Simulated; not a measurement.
## What CsPbCl3 (model cell, started as cubic perovskite with Pb in the octahedra) distorts into

Which phase does CsPbCl3 (model cell, started as cubic perovskite with Pb in the octahedra) fall into along its unstable mode, and how much energy does it gain?

Calculated with an electronic-structure code; DFT PBEsol, scalar-relativistic, plane waves, PAW.

### Step 1. Starting point

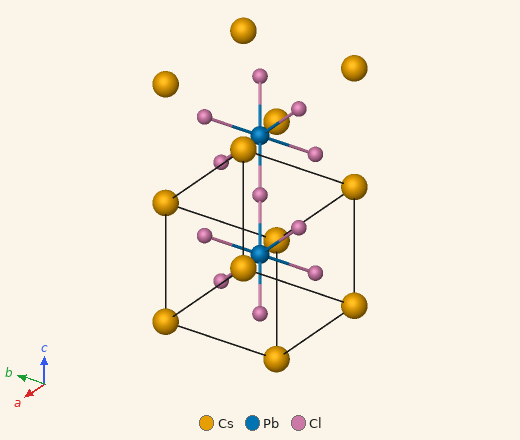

The starting structure, seen from a free direction (caesium orange, lead blue, chlorine pink). 1×1×2 cells are drawn. Some periodic images of atoms are drawn too.

### Step 2. Phonons on a q mesh

The cell comes from relaxations at this level that are not shown. The mesh has a single point along some directions, so zone-edge points there are not solved. Linear response on a 1×1×1 q mesh gives force constants as far as a supercell of that size would.

File input.yaml:

```yaml
crystal:
  lattice:
    - [5.6255042697, 0.0, 0.0]
    - [0.0, 5.6255042697, 0.0]
    - [0.0, 0.0, 5.6255042697]
  atoms:
    - { symbol: Cs, position: [0.0, 0.0, 0.0] }
    - { symbol: Pb, position: [0.5, 0.5, 0.5] }
    - { symbol: Cl, position: [0.5, 0.5, 0.0] }
    - { symbol: Cl, position: [0.5, 0.0, 0.5] }
    - { symbol: Cl, position: [0.0, 0.5, 0.5] }
kpoints:
  mp_grid: { grid: [4, 4, 4] }
hamiltonian:
  xc: pbesol
scf:
  occupations: { method: fixed }
output:
  eigenvalues: true
phonons:
  method: dfpt
  dielectric: true
  rigid_motions: translations
  qmesh: [1, 1, 1]
  temperatures: { t_max: 1000, t_step: 50 }
  qpath:
    path:
      - [[0.0, 0.0, 0.0], [0.0, 0.5, 0.0], [0.5, 0.5, 0.0], [0.0, 0.0, 0.0], [0.5, 0.5, 0.5], [0.0, 0.5, 0.0]]
      - [[0.5, 0.5, 0.5], [0.5, 0.5, 0.0]]
    npoints: 10
```

Run with:

```
> dft run input.yaml --threads 8 --pin off --max-ram 14336MiB --backend cpu --events-out ev --progress --plain --runs-dir out
```

Numbers of over 12 decimals in the logs are rounded to 6 here.

Log:

```text
Engine: dft, x86_64-unknown-linux-gnu
Pseudopotentials: kind: paw
Pseudopotential: Cs, paw, valence charge 9, recommended cutoff 420 eV (normal), Cs.paw
Pseudopotential: Pb, paw, valence charge 14, recommended cutoff 420 eV (normal), Pb.paw
Pseudopotential: Cl, paw, valence charge 7, recommended cutoff 420 eV (normal), Cl.paw
Functional definition: PBEsol
  exchange = pbesol_x
  correlation = pbesol_c
Crystal: 5 atoms, lattice volume = 178.026 Å³
Basis set: ecut = 420 eV, 3431 PW (Γ), exchange–correlation on 80×80×80 points (8 copies of the dense FFT grid, shifted against one another)
Bands: 27, of which v1, the nominal top of the filled ones, is band 22 counted from 1 (21 counted from 0)
Symmetry: 48 space group operations
k-points: 30 of 64 (irreducible under 2 space group operations, time reversal used)
Non-local potential: Cs, projectors of the file, l = 0: 3, l = 1: 2, l = 2: 2, l = 3: 2
Non-local potential: Pb, projectors of the file, l = 0: 2, l = 1: 2, l = 2: 2, l = 3: 2
Non-local potential: Cl, projectors of the file, l = 0: 2, l = 1: 2, l = 2: 2
PAW form: soft (Blöchl's): semilocal exchange-correlation on the pseudo side does not see the compensation charge
PAW frozen core: Cs, regenerated for the run's functional, and the local potential with it (the file was generated under x = pbe(κ = 0.804, μ = 0.219515), c = pbe(β = 0.066725))
PAW frozen core: Pb, regenerated for the run's functional, and the local potential with it (the file was generated under x = pbe(κ = 0.804, μ = 0.219515), c = pbe(β = 0.066725))
PAW frozen core: Cl, regenerated for the run's functional, and the local potential with it (the file was generated under x = pbe(κ = 0.804, μ = 0.219515), c = pbe(β = 0.066725))
PAW one-centre angular grid: Cs, 194 points (default); XC on 64 Gauss nodes
PAW one-centre angular grid: Pb, 590 points (default); XC on 64 Gauss nodes
PAW one-centre angular grid: Cl, 110 points (default); XC on 64 Gauss nodes
Initial density: superposition of atomic densities (neutral atoms: chi_scale 0, normalization atom), corrected by the library's trained network
Initial wavefunctions: pseudopotential atomic-orbital guess
Functional: x = pbesol(κ = 0.804, μ = 0.123457), c = pbesol(β = 0.046)
SCF iter   1: F=—  HF=-20530.609105 eV  |F-HF|=—  |Δ(HF+E_count)|=         —  Δρ=2.90e-3  dr2=2.37e-2  ethr=1.77e-3  ⟨swp⟩=5.0  Hψ=3380  notcnv=0  defer=76
preconditioner: auto → Resta (q_TF=auto, 2.161 Å⁻¹)  ε∞=2.9  [insulator: Δε(μ)=1.788 eV  Ē_g=13.082 eV  n_scr=26 (ndim 8)  ℏωp=18.0 eV  f_vac=0.063  ε∞_Penn≈2.9]
SCF iter   2: F=—  HF=-20530.601579 eV  |F-HF|=—  |Δ(HF+E_count)|=   7.53e-3  Δρ=9.57e-4  dr2=1.87e-3  ethr=5.38e-5  ⟨swp⟩=2.2  Hψ=1431  notcnv=0  defer=89
SCF iter   3: F=—  HF=-20530.601324 eV  |F-HF|=—  |Δ(HF+E_count)|=   2.55e-4  Δρ=3.23e-4  dr2=1.52e-4  ethr=4.25e-6  ⟨swp⟩=2.1  Hψ=1455  notcnv=0  defer=88
SCF iter   4: F=—  HF=-20530.601382 eV  |F-HF|=—  |Δ(HF+E_count)|=   5.78e-5  Δρ=7.53e-5  dr2=1.20e-5  ethr=3.46e-7  ⟨swp⟩=2.3  Hψ=1389  notcnv=0  defer=84
SCF iter   5: F=—  HF=-20530.601394 eV  |F-HF|=—  |Δ(HF+E_count)|=   1.20e-5  Δρ=1.54e-5  dr2=4.36e-7  ethr=2.72e-8  ⟨swp⟩=2.1  Hψ=1205  notcnv=0  defer=54
SCF iter   6: F=—  HF=-20530.601397 eV  |F-HF|=—  |Δ(HF+E_count)|=   2.51e-6  Δρ=1.82e-6  dr2=9.62e-9  ethr=9.90e-10  ⟨swp⟩=2.0  Hψ=1434  notcnv=0  defer=41
SCF iter   7: F=—  HF=-20530.601397 eV  |F-HF|=—  |Δ(HF+E_count)|=   1.06e-8  Δρ=5.21e-7  dr2=5.87e-10  ethr=2.19e-11  ⟨swp⟩=2.0  Hψ=1394  notcnv=0  defer=41
SCF iter   8: F=-20530.601397 eV  HF=-20530.601397 eV  |F-HF|=2.91e-11  |Δ(HF+E_count)|=  4.22e-10  Δρ=8.00e-8  dr2=1.65e-11  ethr=1.00e-12  ⟨swp⟩=14.9  Hψ=5939  notcnv=0
SCF 1 converged in 8 iterations: F = -20530.601397 eV  dr2 = 1.65e-11
  greatest PAW one-centre occupation: 0.983 electrons in one spin orbital (limit 2), on the Pb atom at site 1 (counted from 0), in its partial waves of l = 2
DFPT response loops at Γ: preconditioner auto → Resta (q_TF=auto, 2.161 Å⁻¹)  ε∞=5.7 (no band partly filled); β = 1.00, the filter's whole step (`scf.mixing.beta` (0.50) is not read by the response loops at its default; to damp them type it under 1.00, their step now; it binds the ground state too); Broyden in place of MSR1
── the response to a field inside a basis, on 10×10×10 k-points: an SCF that follows is theirs, and a resumed run solves both again ──
Bands: 23, of which v1, the nominal top of the filled ones, is band 22 counted from 1 (21 counted from 0)
k-points: 35 of 1000
Initial density: handed on by an earlier stage of this run
Initial wavefunctions: pseudopotential atomic-orbital guess (no wavefunctions were taken with the density)
Eigensolver: Dense (35 Hₖ)
SCF iter   1: F=—  HF=-20530.614330 eV  |F-HF|=—  |Δ(HF+E_count)|=         —  Δρ=3.96e-4  dr2=2.68e-4  ethr=1.00e-1
preconditioner: auto → Resta (q_TF=auto, 2.161 Å⁻¹)  ε∞=3.3  [insulator: Δε(μ)=2.140 eV  Ē_g=11.808 eV  n_scr=26 (ndim 8)  ℏωp=18.0 eV  f_vac=0.062  ε∞_Penn≈3.3]
SCF iter   2: F=—  HF=-20530.614269 eV  |F-HF|=—  |Δ(HF+E_count)|=   6.09e-5  Δρ=1.85e-4  dr2=4.43e-5  ethr=6.10e-7
SCF iter   3: F=—  HF=-20530.614261 eV  |F-HF|=—  |Δ(HF+E_count)|=   8.50e-6  Δρ=4.00e-5  dr2=3.37e-6  ethr=1.01e-7
SCF iter   4: F=—  HF=-20530.614260 eV  |F-HF|=—  |Δ(HF+E_count)|=   5.60e-7  Δρ=6.68e-6  dr2=1.68e-7  ethr=7.65e-9
SCF iter   5: F=-20530.614260 eV  HF=-20530.614260 eV  |F-HF|=2.84e-10  |Δ(HF+E_count)|=  5.93e-10  Δρ=1.76e-6  dr2=1.20e-8  ethr=3.83e-10
SCF 1 converged in 5 iterations: F = -20530.614260 eV  dr2 = 1.20e-8
DFPT response loops at Γ: preconditioner auto → Resta (q_TF=auto, 2.161 Å⁻¹)  ε∞=5.3 (no band partly filled); β = 1.00, the filter's whole step (`scf.mixing.beta` (0.50) is not read by the response loops at its default; to damp them type it under 1.00, their step now; it binds the ground state too); Broyden in place of MSR1
WARN: field response: inside a basis, on 10×10×10 points, no mesh in reach settles it: take ε∞, Z* and everything formed from them with what they may err, as stated (eps_inf_uncertainty, zstar_uncertainty_e), and compare with field_mesh: kpoints on a denser kpoints.mp_grid
WARN: field response: ε∞ stands inside a basis, on 10×10×10 points; the force constants stand on the 4×4×4 k-mesh, whose period is 9.40 times the interband length at k = (-0.5000, -0.5000, -0.5000), direct gap 1.844 eV, under 14: take them and everything formed from them as unconverged, and compare with a denser kpoints.mp_grid
SCF converged after 8 iterations
Free energy (F): -20530.601397 eV
Harris-Foulkes:  -20530.601397 eV  (|F-HF|=2.91e-11)
Internal energy: -20530.601397 eV  (E = F + TS)
E sigma→0 (E₀):  -20530.601397 eV
Fermi energy:    3.857943 eV
--- Per-component energies (eV) ---
  E_band       = -241.672394
  E_kinetic    = 911.131693
  E_local      = -2682.404085  (includes V_loc(G=0)·N_el)
  E_nonlocal   = 470.214982
  E_hartree    = 1012.946141
  E_xc         = -710.300819
  E_vxc        = -623.443914  (∫ρ·V_xc dr)
  E_paw        = -17161.107439  (= ΣΔE_a)
  E_vpaw       = -343.063742  (= ΣTr[D̂ρ^β])
  E_aug_tail   = 0.000328  (compensation charges beyond the density's cutoff)
  E_ewald      = -2371.523770
  E_core_change = 0.441573  (= ΣΔE_core)
  E_smearing   = -0.000000  (= −TS)
  E_closure    = -0.000000  (closes the sum)
  Σ components = -20530.601397   (vs F -20530.601397, Δ=0.00e0)
--- Band table (eV; the first three rows and the last of 30) ---
  k-point 0: bands = [... 18 lower, 1.3058, 1.4097, 1.4097, 1.4097, 7.1207, 8.1366, 8.1366, 9.0196, ... 1 higher]
  k-point 1: bands = [... 18 lower, 1.2551, 1.3554, 1.3554, 1.4918, 7.6229, 8.4225, 8.5427, 8.6538, ... 1 higher]
  k-point 2: bands = [... 18 lower, 1.2036, 1.3015, 1.3015, 2.2045, 6.7922, 8.4966, 9.0517, 9.1072, ... 1 higher]
  k-point 29: bands = [... 18 lower, 1.7335, 1.7335, 1.7335, 3.8579, 5.7015, 5.7015, 5.7015, 8.8870, ... 1 higher]
--- Phonons (Γ-DFPT): 4 representative perturbations + reference, on 30 of 64 k-points (Σ response iterations 12) ---
  k mesh reduced under 2 symmetry operations, with k and −k counted as one. Each operation leaves every solved perturbation unchanged. A smaller set is not considered because the run solves the response to a homogeneous field
  ASR residual: 1.487e-4 → 0.000e0 eV/Å²; symmetrization residual: 1.421e-5 eV/Å²
  ASR residual per site (eV/Å²): 2.28e-5 1.49e-4 8.39e-5 8.39e-5 8.39e-5
  Γ frequencies (cm⁻¹): -26.35 -26.35 -26.35 -11.44 -11.44 -11.44 0.00 0.00 0.00 45.13 45.13 45.13 129.24 129.24 129.24
  ε∞ (high-frequency dielectric tensor):
        4.025301    -0.000000     0.000000
       -0.000000     4.025301     0.000000
        0.000000     0.000000     4.025301
  softest optical mode at Γ: -26.35 cm⁻¹; the repairs (sum rule, projections) moved no ω² at Γ by more than (1.51 cm⁻¹)²
  Born effective charges Z* (e; rows j = field, columns β = displacement):
    site 0:
         1.32167    0.00000    0.00000
        -0.00000    1.32167    0.00000
         0.00000    0.00000    1.32167
    site 1:
         3.95051   -0.00000    0.00000
        -0.00000    3.95051    0.00000
         0.00000    0.00000    3.95051
    site 2:
        -0.72478   -0.00000    0.00000
         0.00000   -0.72478    0.00000
         0.00000    0.00000   -3.82263
    site 3:
        -0.72478    0.00000    0.00000
        -0.00000   -3.82263    0.00000
         0.00000    0.00000   -0.72478
    site 4:
        -3.82263    0.00000    0.00000
         0.00000   -0.72478    0.00000
        -0.00000    0.00000   -0.72478
  Z* charge neutrality: 2.409e-3 e pre-enforcement
  solved inside a basis spanned on kpoints, on 10×10×10 k-points, which do not settle them: ε∞ is read to err by 3.8e-2, Z* by 4.9e-2 e (field_mesh: kpoints solves on kpoints); Z* is corrected for what the basis lacks
  optical modes at Γ without the LO–TO term, one row a degenerate level:
      ω (cm⁻¹)  modes    IR ((D/Å)²/amu)
        -26.35      3             2.6578
        -11.44      3             0.0000
         45.13      3             0.5609
        129.24      3            33.4847
  optical modes at Γ + LO–TO along q̂ = [1.0000, 0.0000, 0.0000]:
      ω (cm⁻¹)  modes    IR ((D/Å)²/amu)
        -26.35      2             1.7719
        -11.44      3             0.0000
         10.36      1             0.0768
         45.13      2             0.3739
         47.62      1             0.0308
        129.24      2            22.3231
        228.22      1            12.1269
  optical modes at Γ + LO–TO along q̂ = [0.0000, 1.0000, 0.0000]:
      ω (cm⁻¹)  modes    IR ((D/Å)²/amu)
        -26.35      2             1.7719
        -11.44      3             0.0000
         10.36      1             0.0768
         45.13      2             0.3739
         47.62      1             0.0308
        129.24      2            22.3231
        228.22      1            12.1269
  optical modes at Γ + LO–TO along q̂ = [0.0000, 0.0000, 1.0000]:
      ω (cm⁻¹)  modes    IR ((D/Å)²/amu)
        -26.35      2             1.7719
        -11.44      3             0.0000
         10.36      1             0.0768
         45.13      2             0.3739
         47.62      1             0.0308
        129.24      2            22.3231
        228.22      1            12.1269
--- Phonons (arbitrary-q DFPT): 1 irreducible q on the 1×1×1 mesh ---
  q = [0.0000, 0.0000, 0.0000] (star 1, of the zone-centre solve; hermiticity 1.14e-5, symmetrization 6.01e-6): -26.35 -26.35 -26.35 -11.44 -11.44 -11.44 -0.00 -0.00 0.00 45.13 45.13 45.13 129.24 129.24 129.24
  sum rule: each row above includes the acoustic sum rule's correction from the zone centre's row sums; it moved no ω² by more than (0.80 cm⁻¹)²
  mesh force constants: q→R imaginary residual 0.00e0; ASR residual 1.487e-4 → 0.000e0 eV/Å²; symmetrization residual 2.665e-15 eV/Å²
  interpolated dispersion: 63 rows × 15 modes
  density of states and harmonic sums: on the 11×11×11 q-mesh, interpolated from the force constants of a 1×1×1 supercell (with the dipole–dipole term)
  largest difference from the sums on the solved wave vectors: F 7.53e-1 eV, S 9.70e-4 and C_V 2.16e-4 eV/K
  zero-point energy: 0.041191 eV/cell   skipped modes (ω ≤ 0): 364, of them read as no rigid motion or as one in doubt: 361 (6.488e0 modes/cell left out, lowest -89.70 cm⁻¹)   left out of the sums: 4.33e-1 of the cell's modes: C_V's classical limit lies that fraction below 3 k_B per atom; for a crystal, a wire or a layer, F and S can be off by more, and a phonons.interpolated_qmesh denser along its periods is the remedy for the sampling
```

It took 2 min on 8 threads of AMD EPYC 7R43, shared host; peak memory 1.2 GiB.

This step gave:

| Property | Result |
| --- | --- |
| gap on the k-mesh | 1.844 eV |
| volume per atom | 35.61 Å³ |
| sum-rule residual before enforcement | 1.49e-4 eV/Å² |
| miss of the charge sum rule | 0.002409 e |
| estimated error of the dielectric tensor | 0.03831 |
| estimated error of the Born charges | 0.04937 e |
| point group | m-3m |
| highest optical mode at the zone centre (no LO-TO term) | 129.2 cm⁻¹ |
| lowest optical zone-centre mode | -26.35 cm⁻¹ |
| mean high-frequency dielectric constant | 4.025 |
| largest Born charge (third of the trace) | 3.950 e |
| top of the zone-centre spectrum with the field | 228.2 cm⁻¹ |
| lowest mode on the q mesh (acoustic modes at Γ apart) | -26.35 cm⁻¹ |
| highest frequency at a solved wavevector (no LO-TO term at Γ) | 129.2 cm⁻¹ |

Frequencies (cm⁻¹) solved at each irreducible wavevector; negative means imaginary. Frequencies by wavevector, by row:

```csv
q in reciprocal lattice units,star,mode 1,mode 2,mode 3,mode 4,mode 13,mode 14,mode 15
0 0 0,1,-26.4,-26.4,-26.4,-11.4,129.2,129.2,129.2
```

Symmetry leaves 1 wavevectors to solve. The lowest mode among them, the acoustic zeros apart, lies at Γ and is imaginary, 26.4i cm⁻¹, so the energy falls along it.

The log warns of the k mesh: “the force constants stand on the 4×4×4 k-mesh, whose period is 9.40 times the interband length at k = (-0.5000, -0.5000, -0.5000), direct gap 1.844 eV, under 14: take them and everything formed from them as unconverged”.

### Step 3. The mode frozen in, largest atomic shift 0 Å

The mode followed lies at Γ with frequency 26.3i cm⁻¹ and is 3-fold degenerate, the softest among the wavevectors solved. At small amplitude the distorted cell has space group no. 99 by a symmetry search on the positions. The undistorted cell that holds it gives the zero of energy on the same k mesh.

input.yaml, the sections that differ from step 2:

```yaml
scf:
  occupations: { method: gaussian, width: 0.02 }
output:
  forces: true
  stress: true
  eigenvalues: true
# crystal, kpoints, hamiltonian: as in step 2
# phonons: removed
```

Log:

```text
[...]
Crystal: 5 atoms, lattice volume = 178.026 Å³
Basis set: ecut = 420 eV, 3431 PW (Γ), exchange–correlation on 80×80×80 points (8 copies of the dense FFT grid, shifted against one another)
Bands: 27, of which v1, the nominal top of the filled ones, is band 22 counted from 1 (21 counted from 0)
Symmetry: 48 space group operations
[...]
k-points: 10 of 64
[...]
k-point 0: bands = [... 18 lower, 1.3058, 1.4097, 1.4097, 1.4097, 7.1208, 8.1367, 8.1367, 9.0196, ... 1 higher]
  k-point 1: bands = [... 18 lower, 1.2551, 1.3554, 1.3554, 1.4919, 7.6230, 8.4225, 8.5428, 8.6539, ... 1 higher]
  k-point 2: bands = [... 18 lower, 1.2036, 1.3015, 1.3015, 2.2046, 6.7922, 8.4967, 9.0518, 9.1072, ... 1 higher]
  k-point 9: bands = [... 18 lower, 1.7335, 1.7335, 1.7335, 3.8580, 5.7016, 5.7016, 5.7016, 8.8870, ... 1 higher]
[key lines of the parts left out:]
SCF converged after 6 iterations
Free energy (F): -20530.601397 eV
Fermi energy:    4.779666 eV
P = ⅓ Tr σ = -0.0037 GPa (-0.037 kbar)
```

Run time: 3.8 s. Hardware: 8 threads; peak memory 0.63 GiB.

This step gave:

| Item | Value |
| --- | --- |
| pressure | -0.003665 GPa |
| energy from the undistorted cell | 0 meV/atom |

At this level the gap is 1.84 eV on the k-mesh of the self-consistent run, which can miss the band edges.

### Step 4. The mode frozen in, largest atomic shift 0.22 Å

The atoms are moved along the unstable eigenvector, the largest shift by 0.22 Å, with the cell fixed.

input.yaml, the sections that differ from step 3:

```yaml
crystal:
  lattice:
    - [5.6255042697, 0.0, 0.0]
    - [0.0, 5.6255042697, 0.0]
    - [0.0, 0.0, 5.6255042697]
  atoms:
    - { symbol: Cs, position: [0.0, -0.0303392, 0.0] }
    - { symbol: Pb, position: [0.5, 0.5052158253, 0.5] }
    - { symbol: Cl, position: [0.5, 0.5391076052, 0.0] }
    - { symbol: Cl, position: [0.5, 0.0050436354, 0.5] }
    - { symbol: Cl, position: [0.0, 0.5391076052, 0.5] }
# kpoints, hamiltonian, scf, output: as in step 3
```

Log:

```text
[...]
Crystal: 5 atoms, lattice volume = 178.026 Å³
Basis set: ecut = 420 eV, 3431 PW (Γ), exchange–correlation on 80×80×80 points (8 copies of the dense FFT grid, shifted against one another)
Bands: 27, of which v1, the nominal top of the filled ones, is band 22 counted from 1 (21 counted from 0)
Symmetry: 8 space group operations
[...]
k-points: 18 of 64 (time reversal used)
[...]
k-point 0: bands = [... 18 lower, 1.2846, 1.3996, 1.4190, 1.4190, 7.1354, 8.2068, 8.2349, 8.9413, ... 1 higher]
  k-point 1: bands = [... 18 lower, 1.2794, 1.3377, 1.3730, 1.5346, 7.6043, 8.2332, 8.5834, 8.6894, ... 1 higher]
  k-point 2: bands = [... 18 lower, 1.3007, 1.3061, 1.3267, 2.1618, 6.7748, 8.4582, 8.9050, 8.9975, ... 1 higher]
  k-point 17: bands = [... 18 lower, 1.6844, 1.7285, 1.7285, 3.6963, 5.6929, 5.6929, 5.8341, 8.8797, ... 1 higher]
[key lines of the parts left out:]
SCF converged after 6 iterations
Free energy (F): -20530.607030 eV
Fermi energy:    4.694549 eV
P = ⅓ Tr σ = 0.0422 GPa (0.422 kbar)
```

Run time: 7.1 s. Hardware: 8 threads; peak memory 0.58 GiB; 16 s of CPU time.

This step gave:

| Quantity | Value |
| --- | --- |
| pressure | 0.04220 GPa |
| gap on the k-mesh | 1.997 eV |
| energy from the undistorted cell | -1.127 meV/atom |

The energy, extrapolated to zero smearing, is -1.13 meV/atom against the undistorted cell.

The run ends at a pressure of 0.04 GPa, with forces up to 0.026 eV/Å.

### Step 5. Energy along the mode, all amplitudes (two of the runs are shown above)

An imaginary frequency means negative curvature, so the energy should fall and then rise again as anharmonic terms take over.

This step gave:

```
depth at the lowest point sampled  : 1.127 meV/atom
largest atomic shift at that point : 0.22 Å
```

The energy from the parent by largest atomic shift:

```csv
largest atomic shift (Å),energy from the parent (meV/atom)
0.000,0
0.040,-0.062
0.080,-0.239
0.140,-0.644
0.220,-1.13
0.320,-0.627
0.450,4.74
```

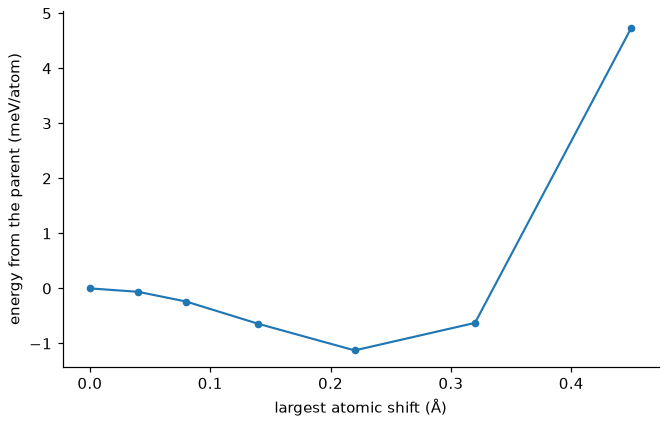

Energy from the parent, plotted against largest atomic shift.

Displacement at unit largest shift by atom:

```csv
atom,x (Å),y (Å),z (Å),size
Cs1,0.00,-0.78,0.00,0.78
Pb2,0.00,0.13,0.00,0.13
Cl3,0.00,1.00,0.00,1.00
Cl4,0.00,0.13,0.00,0.13
Cl5,0.00,1.00,0.00,1.00
```

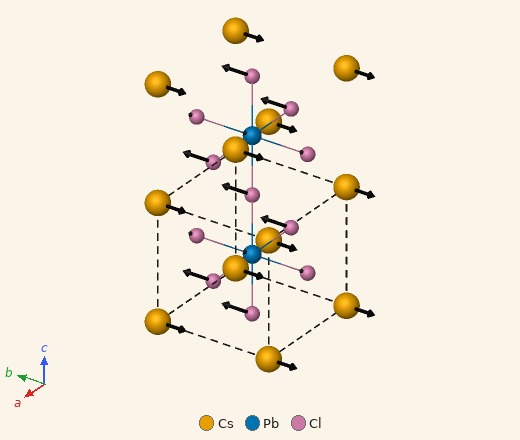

Displacement at unit largest shift as arrows, the longest 1 Å. 1×1×2 cells are drawn. Some periodic images of atoms are drawn too.

The lowest of the steps tried is at 0.22 Å, 1.13 meV/atom below the parent; the bottom of the well need not coincide with a step.

[end of part 1 of 3]

[Logs are printed without paths, hosts, clocks, repeated set-up lines and the standing remarks that a program may print on its own settings, such as how far it seeks lower states.]

[Hosts, paths, dates, database ids (printed as entryN), source tags and the programs' standing remarks are cut or masked in the printed files.]
